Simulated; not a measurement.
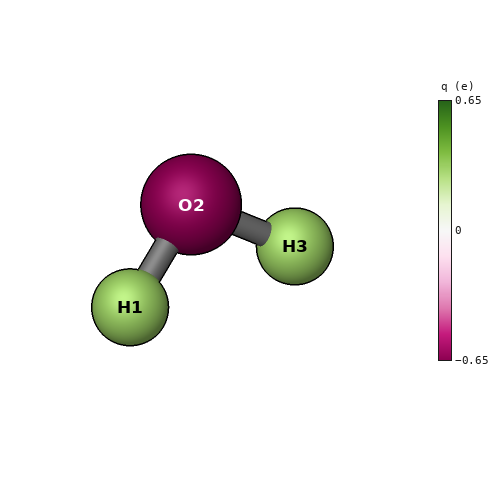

Atoms are coloured by their Mulliken charges. The geometry was computed by an optimisation with PBE0-D4/def2-TZVP. Method: RKS PBE0-D4/def2-TZVP.

List the Mulliken charges.

| atom | value (e) |
| --- | --- |
| H1 | 0.32 |
| O2 | −0.65 |
| H3 | 0.32 |

Mulliken values depend strongly on the basis set and can even reverse the polarity of a bond.

Time and hardware: the PBE0-D4/def2-TZVP vibrational analysis behind this (3 atoms in its input) needed 1.2 s of wall time on 8 threads of Intel Xeon at 2.5 GHz. The host was shared, so the time is rough. The program was a development build.
